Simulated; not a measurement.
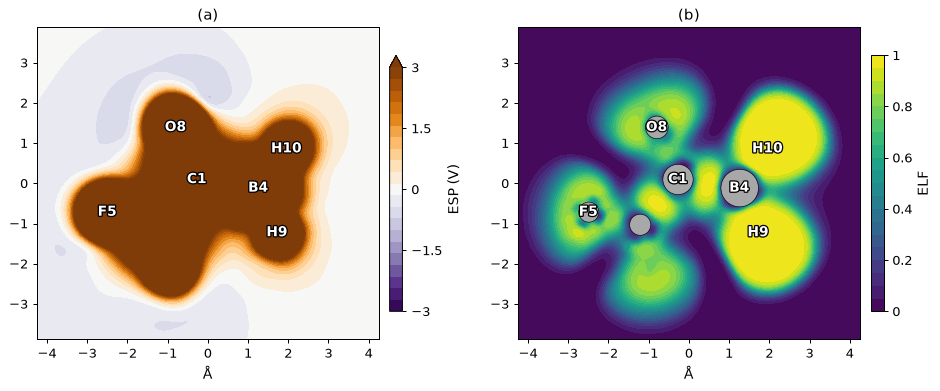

Figure 1: C3H4BF3O. (a) molecular electrostatic potential; (b) ELF on the plane of atoms H9, B4 and H10. Grey discs cover the atomic cores in the ELF map.

Geometry: PBE0-D3(BJ)/def2-SVP.

All numbers below come from isolated molecule in a Gaussian basis; Kohn-Sham density functional theory, functional PBE0.

```yaml
atoms:
  - { symbol: C, position_ang: [-0.1531, 2.4310, -1.4615] }
  - { symbol: C, position_ang: [-0.5487, 1.0697, -0.9338] }
  - { symbol: C, position_ang: [1.1904, 2.9357, -1.0639] }
  - { symbol: B, position_ang: [-0.6608, 2.9009, -2.8495] }
  - { symbol: F, position_ang: [0.0360, 0.7818, 0.2284] }
  - { symbol: F, position_ang: [-0.2111, 0.1199, -1.8092] }
  - { symbol: F, position_ang: [-1.8688, 1.0014, -0.7501] }
  - { symbol: O, position_ang: [0.0429, 3.4034, -0.4405] }
  - { symbol: H, position_ang: [-1.0521, 2.1048, -3.6630] }
  - { symbol: H, position_ang: [-0.5916, 4.0760, -3.1059] }
  - { symbol: H, position_ang: [1.8255, 2.2608, -0.4769] }
  - { symbol: H, position_ang: [1.7139, 3.6431, -1.7196] }
```

Q: What does the map show?

A: The plane passes through C, B, F, O and H nuclei. C–B (1.55 Å): the ELF peaks at about 1 between the atoms: a shared electron pair. B–H (1.20 Å): the ELF climbs to about 1 towards the hydrogen, as it does in any bond to H: an ordinary covalent bond to hydrogen. The ELF also peaks beside F6, F5 and O8, away from the bonds: lone-pair regions. Outside the dense part of the molecule the potential is most negative (−0.7 V) near O8.

The run behind this (12 atoms in its input) took 20 s (wall time) on 2 threads of Intel Xeon at 2.5 GHz (Skylake/Cascade Lake). The command was `dft run input.yaml --threads 2 --pin off --max-ram 5220MiB --events-out events.jsonl --progress --plain --runs-dir runs`. The host was shared, and the program was a development build.
